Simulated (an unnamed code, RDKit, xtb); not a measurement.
# Which structure has the formula Si2H2ClO2?, part 2 of 2

Given the formula Si2H2ClO2 (odd number of electrons) and nothing else, which arrangement of the atoms is the most stable in the gas at 1000 K, and what are its properties?

xtb, the unnamed code and PySCF; isolated molecules. Earlier steps stand in the parts before.

## (9) The final energy

Single points at CCSD(T)/def2-SVP + MP2/def2-TZVPP - MP2/def2-SVP on the refined geometries decide the order.

c898a, CCSD(T)/def2-SVP:

input.yaml reads:

```yaml
crystal:
  periodic: [false, false, false]
  atoms:
    - {symbol: Cl, position_ang: [1.318987, -0.370576, -2.250038]}
    - {symbol: O, position_ang: [-1.473156, 0.523327, -1.163791]}
    - {symbol: O, position_ang: [-0.020915, -0.278674, 0.573287]}
    - {symbol: Si, position_ang: [0.184596, 0.601325, -0.852967]}
    - {symbol: Si, position_ang: [-1.705658, -0.389897, 0.269694]}
    - {symbol: H, position_ang: [0.719851, 1.963465, -0.671577]}
    - {symbol: H, position_ang: [-2.515269, 0.361727, 1.293574]}
basis:
  gaussian:
    orbitals: def2-SVP
magnetization:
  spin_polarized: true
  initial_magnetization: 1
correlation:
  method: ccsd_t
  frozen_orbitals: {H: 0, Cl: 5, O: 1, Si: 5}
scf:
  omitted_lower_state_checks: [cluster_reference]
```

Run with:

```console
dft run input.yaml --threads 2 --pin off --max-ram 4350MiB --events-out events.jsonl --progress --plain --runs-dir runs
```

Output (excerpt; [...] marks lines left out):

```text
Warning: RAYON_NUM_THREADS=2 ignored (pool sized by the plan → 2); use --threads N
Functional definition: HF
  name "HF"
[...]
845 factors; integrals over basis functions are off by at most 1.1e-3 eV
[...]
mean field -32325.98687806 eV, -1187.9581064277 hartree, gradient 3.0e-6 eV, S^2 0.754760; 0 other end points of the search recorded, 0 dependent functions left out
17 core orbitals not correlated: weight in the atoms' cores, before any rotation towards them, 1.000 or more for the frozen orbitals, at most 0.000 for the correlated occupied ones
reference -32325.98687806 eV, -1187.9581064277 hartree; 15, 14 occupied and 60, 61 virtual orbitals, 845 factors
second order -17.96049630 eV of doubles, -0.00000000 eV of singles
cycle   1  -18.20093278 eV  change   -2.4e-1 eV  update   1.1e-1
[...]
cycle  10  -18.81414899 eV  change    2.8e-5 eV  update   1.9e-5
perturbative correction -0.49572874 eV, -0.0182176953 hartree
Total energy: -32345.29675579 eV, -1188.6677313459 hartree
Checks for a lower state left out: cluster_reference
```

It took 16 s on 2 threads of Arm Neoverse V2, shared host.

## (10) c898a at MP2/def2-TZVPP

input.yaml reads:

```yaml
crystal:
  periodic: [false, false, false]
  atoms:
    - symbol: Cl
      position_ang: [1.318987, -0.370576, -2.250038]
    - symbol: O
      position_ang: [-1.473156, 0.523327, -1.163791]
    - symbol: O
      position_ang: [-0.020915, -0.278674, 0.573287]
    - symbol: Si
      position_ang: [0.184596, 0.601325, -0.852967]
    - symbol: Si
      position_ang: [-1.705658, -0.389897, 0.269694]
    - symbol: H
      position_ang: [0.719851, 1.963465, -0.671577]
    - symbol: H
      position_ang: [-2.515269, 0.361727, 1.293574]
basis:
  gaussian:
    orbitals: def2-TZVPP
correlation:
  method: mp2
  frozen_orbitals: {H: 0, Cl: 5, O: 1, Si: 5}
magnetization:
  spin_polarized: true
  initial_magnetization: 1
```

Run with:

```console
dft run input.yaml --threads 2 --pin off --max-ram 4350MiB --events-out events.jsonl --progress --plain --runs-dir runs
```

Output:

```text
Warning: RAYON_NUM_THREADS=2 ignored (pool sized by the plan → 2); use --threads N
[... 2 set-up lines as earlier in the session ...]
  exchange = exact_x
  correlation = 0
1297 factors; integrals over basis functions are off by at most 1.2e-3 eV
mean field evaluation 1: about -32336.3851 eV, gradient 3.6e1 eV
mean field evaluation 2: about -32336.3906 eV, gradient 3.6e1 eV
mean field evaluation 4: about -32341.6435 eV, gradient 2.9e0 eV
mean field evaluation 8: about -32341.7505 eV, gradient 1.7e-1 eV
mean field -32341.75131807 eV, -1188.5374389126 hartree, gradient 3.6e-6 eV, S^2 0.755994; 0 other end points of the search recorded, 0 dependent functions left out
17 core orbitals not correlated: weight in the atoms' cores, before any rotation towards them, 1.000 or more for the frozen orbitals, at most 0.000 for the correlated occupied ones
reference -32341.75131807 eV, -1188.5374389126 hartree; 15, 14 occupied and 184, 185 virtual orbitals, 1297 factors
second order -23.40936436 eV of doubles, -0.00000000 eV of singles
Total energy: -32365.16068243 eV, -1189.3977171855 hartree
```

Run time: 7.8 s. Hardware: 2 threads of Arm Neoverse V2, shared host.

## (11) c234b at CCSD(T)/def2-SVP

input.yaml reads:

```yaml
crystal:
  periodic: [false, false, false]
  atoms:
    - symbol: Cl
      position_ang: [-3.549969, 2.157007, 1.251603]
    - symbol: O
      position_ang: [-1.500228, 2.454995, -1.080309]
    - symbol: O
      position_ang: [-1.987168, 0.160607, -0.564972]
    - symbol: Si
      position_ang: [-2.873392, 1.598084, -0.597653]
    - symbol: Si
      position_ang: [-0.581750, 1.007272, -1.062755]
    - symbol: H
      position_ang: [-4.003702, 1.625712, -1.542826]
    - symbol: H
      position_ang: [0.495670, 1.014723, -0.011016]
basis:
  gaussian: {orbitals: def2-SVP}
magnetization: {spin_polarized: true, initial_magnetization: 1}
correlation: {method: ccsd_t, frozen_orbitals: {H: 0, Cl: 5, O: 1, Si: 5}}
scf: {omitted_lower_state_checks: [cluster_reference]}
```

Run with:

```console
dft run input.yaml --threads 2 --pin off --max-ram 4350MiB --events-out events.jsonl --progress --plain --runs-dir runs
```

Output (excerpt; [...] marks lines left out):

```text
Warning: RAYON_NUM_THREADS=2 ignored (pool sized by the plan → 2); use --threads N
[... 2 set-up lines as earlier in the session ...]
[...]
845 factors; integrals over basis functions are off by at most 1.1e-3 eV
[...]
mean field -32325.98678948 eV, -1187.9581031726 hartree, gradient 2.6e-6 eV, S^2 0.754616; 0 other end points of the search recorded, 0 dependent functions left out
17 core orbitals not correlated: weight in the atoms' cores, before any rotation towards them, 1.000 or more for the frozen orbitals, at most 0.000 for the correlated occupied ones
reference -32325.98678948 eV, -1187.9581031726 hartree; 15, 14 occupied and 60, 61 virtual orbitals, 845 factors
second order -17.95944801 eV of doubles, -0.00000000 eV of singles
cycle   1  -18.19980954 eV  change   -2.4e-1 eV  update   1.1e-1
[...]
cycle  10  -18.81198640 eV  change    2.9e-5 eV  update   2.0e-5
perturbative correction -0.49519938 eV, -0.0181982415 hartree
Total energy: -32345.29397525 eV, -1188.6676291629 hartree
Checks for a lower state left out: cluster_reference
```

Wall time 16 s (2 threads of Arm Neoverse V2, shared host).

## (12) Free energies and the winner

Energies in kcal/mol from c898a; G adds the thermal terms to the CCSD(T)/def2-SVP + MP2/def2-TZVPP - MP2/def2-SVP energy. The columns left of the relaxed level are at the tight-binding geometries.

```csv
label,SMILES,spin,GFN2-xTB,HF/STO-3G,r2SCAN-D4/def2-SVP,"r2SCAN-D4/def2-SVP, relaxed",HF/def2-SVP,MP2/def2-SVP,CCSD(T)/def2-SVP + MP2/def2-TZVPP - MP2/def2-SVP,G,share at equilibrium,T1
c898a,[Cl][SiH]1[O][SiH][O]1 ‡,doublet,0.0,0.0,0.0,0.0,0.0,0.0,0.0,0.0,38.3 %,0.015
c234b,[Cl][SiH]1[O][SiH][O]1 ‡,doublet,0.2,0.7,0.2,0.1,0.0,0.0,0.1,0.1,36.3 %,0.015
c131a,[Cl][Si]1[O][SiH2][O]1 ‡,doublet,1.1,-4.4,0.7,0.5,0.9,1.0,0.8,0.8,25.4 %,0.015
```

‡ marks the bonded skeleton alone, with all bonds drawn single: no Lewis structure was assigned that passes a check against the bond lengths.

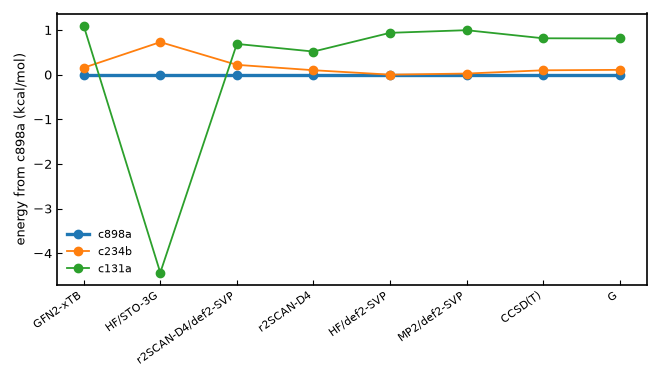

The finalists at each level, measured from c898a.

Lowest found: c898a, `[Cl][SiH]1[O][SiH][O]1` ‡, a doublet of point group Cs. Bond lengths: Cl1–Si4 2.045 Å, O2–Si4 1.688 Å, O3–Si4 1.688 Å, O2–Si5 1.715 Å, O3–Si5 1.715 Å, Si4–H6 1.475 Å, Si5–H7 1.506 Å. Some angles: Cl1–Si4–O2 113.4°, Cl1–Si4–O3 113.4°, O2–Si4–O3 90.7°, Si4–O2–Si5 90.2°, Si4–O3–Si5 90.2°, O2–Si5–O3 88.9°, Cl1–Si4–H6 108.8°, O2–Si4–H6 114.9°, O3–Si4–H6 114.9°, O2–Si5–H7 112.0°.

```xyz
7

Cl    1.3190   -0.3706   -2.2500
O    -1.4732    0.5233   -1.1638
O    -0.0209   -0.2787    0.5733
Si    0.1846    0.6013   -0.8530
Si   -1.7057   -0.3899    0.2697
H     0.7199    1.9635   -0.6716
H    -2.5153    0.3617    1.2936
```

‡ marks the bonded skeleton alone, with all bonds drawn single: no Lewis structure was assigned that passes a check against the bond lengths.

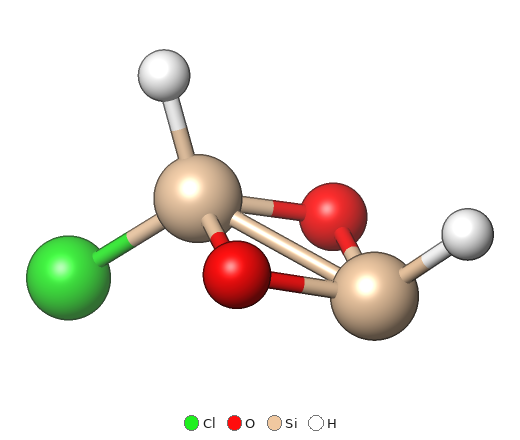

The lowest structure found, seen from a chosen angle (chlorine green, oxygen red, silicon light orange, hydrogen white).

## (13) Density, orbitals and dipole (PBE0/def2-TZVPD)

input.yaml reads:

```yaml
crystal:
  periodic: [false, false, false]
  atoms:
    - {symbol: Cl, position_ang: [1.318987, -0.370576, -2.250038]}
    - {symbol: O, position_ang: [-1.473156, 0.523327, -1.163791]}
    - {symbol: O, position_ang: [-0.020915, -0.278674, 0.573287]}
    - {symbol: Si, position_ang: [0.184596, 0.601325, -0.852967]}
    - {symbol: Si, position_ang: [-1.705658, -0.389897, 0.269694]}
    - {symbol: H, position_ang: [0.719851, 1.963465, -0.671577]}
    - {symbol: H, position_ang: [-2.515269, 0.361727, 1.293574]}
basis:
  gaussian: {orbitals: def2-TZVPD}
magnetization: {spin_polarized: true, initial_magnetization: 1}
hamiltonian: {xc: {name: PBE0}}
output: {forces: true, orbitals: {seedname: orbitals}}
```

Run with:

```console
dft run input.yaml --threads 2 --pin off --max-ram 4350MiB --events-out events.jsonl --progress --plain --runs-dir runs
```

Output (excerpt; [...] marks lines left out):

```text
Warning: RAYON_NUM_THREADS=2 ignored (pool sized by the plan → 2); use --threads N
Functional definition: PBE0
  name "PBE0"
[...]
1370 factors; their error is unknown
[...]
mean field -32396.34308110 eV, -1190.5436492004 hartree, gradient 1.0e-5 eV, S^2 0.752750; 0 other end points of the search recorded, 0 dependent functions left out
[...]
reference -32396.34312794 eV, -1190.5436509216 hartree; 32, 31 occupied and 198, 199 virtual orbitals, 1370 factors
Total energy: -32396.34312794 eV, -1190.5436509216 hartree
Atom 0 at     1.318987    -0.370576    -2.250038 Å, force    -0.186814     0.205345     0.250958 eV/Å
Atom 1 at    -1.473156     0.523327    -1.163791 Å, force     0.555503    -0.308848     0.676253 eV/Å
Atom 2 at    -0.020915    -0.278674     0.573287 Å, force    -0.566584     0.310878    -0.665934 eV/Å
Atom 3 at     0.184596     0.601325    -0.852967 Å, force    -0.700106    -0.606052     0.305470 eV/Å
Atom 4 at    -1.705658    -0.389897     0.269694 Å, force     0.864080     0.548638    -0.469165 eV/Å
Atom 5 at     0.719851     1.963465    -0.671577 Å, force    -0.025162    -0.097972    -0.024176 eV/Å
Atom 6 at    -2.515269     0.361727     1.293574 Å, force     0.059083    -0.051989    -0.073405 eV/Å
Dipole moment:    -0.138586     0.107330     0.165416 e Å
```

Wall time 15 s (2 threads of Arm Neoverse V2, shared host); peak memory 0.86 GiB.

## (14) Frequencies after a tight-binding relaxation (GFN2-xTB)

start.xyz reads:

```xyz
7
c898a
Cl     1.318987    -0.370576    -2.250038
O     -1.473156     0.523327    -1.163791
O     -0.020915    -0.278674     0.573287
Si     0.184596     0.601325    -0.852967
Si    -1.705658    -0.389897     0.269694
H      0.719851     1.963465    -0.671577
H     -2.515269     0.361727     1.293574
```

Run with:

```console
xtb start.xyz --gfn 2 --ohess tight --uhf 1
```

Output (excerpt; [...] marks lines left out):

```text
* xtb version 6.7.1
[...]
          :  # basis functions                  40          :
[...]
          :  # electrons                        29          :
[...]
          :  Hamiltonian                  GFN2-xTB          :
[...]
          :  net charge                          0          :
          :  unpaired electrons                  1          :
[...]
   *** convergence criteria satisfied after 15 iterations ***
[...]
   *** GEOMETRY OPTIMIZATION CONVERGED AFTER 6 ITERATIONS ***
[...]
   *** convergence criteria satisfied after 3 iterations ***
[...]
         ::                     SUMMARY                     ::
         :::::::::::::::::::::::::::::::::::::::::::::::::::::
         :: total energy             -17.297842892123 Eh    ::
         :: gradient norm              0.000395830523 Eh/a0 ::
         :: HOMO-LUMO gap              2.714703186664 eV    ::
         ::.................................................::
         :: SCC energy               -17.367386468041 Eh    ::
         :: -> isotropic ES            0.097164930890 Eh    ::
         :: -> anisotropic ES         -0.012832098255 Eh    ::
         :: -> anisotropic XC         -0.008951070786 Eh    ::
         :: -> dispersion             -0.005663438236 Eh    ::
         :: repulsion energy           0.069543575919 Eh    ::
         :: add. restraining           0.000000000000 Eh    ::
         :: total charge              -0.000000000000 e     ::
         :::::::::::::::::::::::::::::::::::::::::::::::::::::
[...]
        15        1.0000           -0.3314999              -9.0206 (HOMO)
        16                         -0.2317358              -6.3059 (LUMO)
[...]
     #   Z          covCN         q      C6AA      α(0)
     1  17          0.805    -0.178   104.620    15.647
     2   8          1.536    -0.509    23.175     6.494
     3   8          1.536    -0.509    23.175     6.494
     4  14          4.158     0.673    92.595    18.400
     5  14          3.348     0.580   110.500    20.999
     6   1          0.924    -0.050     4.096     3.165
     7   1          0.922    -0.007     3.176     2.787
[...]
          | TOTAL ENERGY              -17.297842892183 Eh   |
          | TOTAL ENTHALPY            -17.264013418764 Eh   |
          | TOTAL FREE ENERGY         -17.301624658769 Eh   |
          | GRADIENT NORM               0.000395903093 Eh/α |
[...]
```

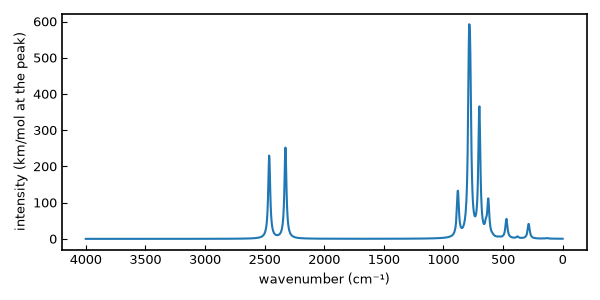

Harmonic infrared spectrum, unscaled, lines broadened by 10 cm⁻¹.

## (15) The cation at the same geometry (PBE0/def2-TZVPD)

Changes to input.yaml since step 13:

```diff
@@ -11,5 +11,6 @@
 basis:
-  gaussian: {orbitals: def2-TZVPD}
-magnetization: {spin_polarized: true, initial_magnetization: 1}
-hamiltonian: {xc: {name: PBE0}}
-output: {forces: true, orbitals: {seedname: orbitals}}
+  gaussian:
+    orbitals: def2-TZVPD
+total_charge: 1
+hamiltonian:
+  xc: pbe0
```

Run with:

```console
dft run input.yaml --threads 2 --pin off --max-ram 4350MiB --events-out events.jsonl --progress --plain --runs-dir runs
```

Output:

```text
Warning: RAYON_NUM_THREADS=2 ignored (pool sized by the plan → 2); use --threads N
[... 2 set-up lines as earlier in the session ...]
  parameter a = 0.25
  parameter kappa = 0.804
  parameter beta = 0.06672455060314922
  exchange = (1 - a)*pbe_x(kappa = kappa, mu = beta*pi^2/3) + a*exact_x
  correlation = pbe_c(beta = beta)
1370 factors; their error is unknown
mean field evaluation 1: about -32369.4825 eV, gradient 1.0e2 eV
mean field evaluation 2: about -32260.9468 eV, gradient 2.3e2 eV
mean field evaluation 4: about -32386.8674 eV, gradient 1.3e1 eV
mean field evaluation 8: about -32387.2443 eV, gradient 7.6e-2 eV
mean field evaluation 16: about -32387.2946 eV, gradient 4.9e-5 eV
mean field -32387.29456922 eV, -1190.2111225223 hartree, gradient 4.9e-5 eV, S^2 0.000000; 0 other end points of the search recorded, 0 dependent functions left out
reference -32387.29461556 eV, -1190.2111242251 hartree; 31, 31 occupied and 199, 199 virtual orbitals, 1370 factors
Total energy: -32387.29461556 eV, -1190.2111242251 hartree
```

Run time: 6.6 s. Hardware: 2 threads of Arm Neoverse V2, shared host.

Difference from the parent: 9.05 eV. Only this spin of the product was run; a higher spin can lie lower.

## (16) The anion at the same geometry (PBE0/def2-TZVPD)

Changes to input.yaml since step 15:

```diff
@@ -1 +1,3 @@
+basis:
+  gaussian: {orbitals: def2-TZVPD}
 crystal:
@@ -10,7 +12,4 @@
     - {symbol: H, position_ang: [-2.515269, 0.361727, 1.293574]}
-basis:
-  gaussian:
-    orbitals: def2-TZVPD
-total_charge: 1
-hamiltonian:
-  xc: pbe0
+hamiltonian: {xc: pbe0}
+total_charge: -1
+scf: {lower_state_search: "off"}
```

Run with:

```console
dft run input.yaml --threads 2 --pin off --max-ram 4350MiB --events-out events.jsonl --progress --plain --runs-dir runs
```

Output (excerpt; [...] marks lines left out):

```text
Warning: RAYON_NUM_THREADS=2 ignored (pool sized by the plan → 2); use --threads N
[... 2 set-up lines as earlier in the session ...]
[...]
1370 factors; their error is unknown
[...]
mean field -32397.48523419 eV, -1190.5856225521 hartree, gradient 2.5e-6 eV, S^2 0.000000; 0 other end points of the search recorded, 0 dependent functions left out
reference -32397.48528048 eV, -1190.5856242535 hartree; 32, 32 occupied and 198, 198 virtual orbitals, 1370 factors
Total energy: -32397.48528048 eV, -1190.5856242535 hartree
Checks for a lower state left out: stability, starts, cluster_reference, orbital_swaps, neighbouring_geometries, increment
```

Run time: 4.5 s. Hardware: 2 threads of Arm Neoverse V2, shared host.

Parent less the species with the added electron: 1.14 eV.

## (17) The quartet at the same geometry (PBE0/def2-TZVPD)

input.yaml reads:

```yaml
crystal:
  periodic: [false, false, false]
  atoms:
    - symbol: Cl
      position_ang: [1.318987, -0.370576, -2.250038]
    - symbol: O
      position_ang: [-1.473156, 0.523327, -1.163791]
    - symbol: O
      position_ang: [-0.020915, -0.278674, 0.573287]
    - symbol: Si
      position_ang: [0.184596, 0.601325, -0.852967]
    - symbol: Si
      position_ang: [-1.705658, -0.389897, 0.269694]
    - symbol: H
      position_ang: [0.719851, 1.963465, -0.671577]
    - symbol: H
      position_ang: [-2.515269, 0.361727, 1.293574]
basis:
  gaussian:
    orbitals: def2-TZVPD
magnetization:
  spin_polarized: true
  initial_magnetization: 3
hamiltonian:
  xc: {name: PBE0}
```

Run with:

```console
dft run input.yaml --threads 2 --pin off --max-ram 4350MiB --events-out events.jsonl --progress --plain --runs-dir runs
```

Output (excerpt; [...] marks lines left out):

```text
Warning: RAYON_NUM_THREADS=2 ignored (pool sized by the plan → 2); use --threads N
[... 7 set-up lines as earlier in the session ...]
1370 factors; their error is unknown
mean field evaluation 1: about -32377.1485 eV, gradient 5.4e1 eV
mean field evaluation 2: about -32276.6652 eV, gradient 1.5e2 eV
mean field evaluation 4: about -32382.6665 eV, gradient 2.7e1 eV
mean field evaluation 8: about -32388.8645 eV, gradient 2.1e0 eV
mean field evaluation 16: about -32388.9919 eV, gradient 3.4e0 eV
mean field evaluation 32: about -32389.2055 eV, gradient 5.2e0 eV
mean field -32389.42995241 eV, -1190.2895964070 hartree, gradient 7.4e-6 eV, S^2 3.767784; 6 other end points of the search recorded, 0 dependent functions left out
reference -32389.42999759 eV, -1190.2895980674 hartree; 33, 30 occupied and 197, 200 virtual orbitals, 1370 factors
Total energy: -32389.42999759 eV, -1190.2895980674 hartree
```

It took 65 s on 2 threads of Arm Neoverse V2, shared host; peak memory 1.2 GiB.

It lies 6.91 eV above the doublet.

## (18) Outcome

The summary covers parts 1 to 2.

```
                                                     quantity                                                                      value
                                       lowest structure found                                      [Cl][SiH]1[O][SiH][O]1 ‡, doublet, Cs
                                                next finalist                [Cl][SiH]1[O][SiH][O]1 ‡, doublet, 0.1 kcal/mol higher in G
                    share at equilibrium, among the finalists                                                                     38.3 %
                                                       funnel  102 starts, 65 minima at GFN2-xTB, 16 screening runs, 3 relaxed, 3 ranked
harmonic wavenumbers, lowest and highest (r2SCAN-D4/def2-SVP)                                                          127 and 2318 cm⁻¹
                          rotational constants, same geometry                                              0.2315, 0.05468, 0.05143 cm⁻¹
                              dipole moment (PBE0/def2-TZVPD)                                                                     1.16 D
         HOMO energy (highest over α and β) (PBE0/def2-TZVPD)                                                                   -6.81 eV
          LUMO energy (lowest over α and β) (PBE0/def2-TZVPD)                                                                   -2.89 eV
           vertical ionisation energy (to the singlet cation)                                                                    9.05 eV
                                   vertical electron affinity                                                                    1.14 eV
                                vertical quartet less doublet                                                                   +6.91 eV
```

In words: `[Cl][SiH]1[O][SiH][O]1` ‡ comes out lowest. The next finalist is drawn with the same bonds. At 0.1 kcal/mol the two aren't resolved. r2SCAN-D4/def2-SVP, r2SCAN-D4/def2-SVP, relaxed, HF/def2-SVP and MP2/def2-SVP already put its bonding pattern lowest among the structures in one piece; GFN2-xTB favours the doublet O=[SiH]O[SiH]Cl (c948b, not a finalist); HF/STO-3G favours the doublet [Cl][Si]1[O][SiH2][O]1 ‡. 5 minima inside the window were never screened. Lowest found is not proven lowest: the search is finite, and each finalist counts with one conformer. Patterns outside the rules of the enumeration were met only by chance.

‡ marks the bonded skeleton alone, with all bonds drawn single: no Lewis structure was assigned that passes a check against the bond lengths.
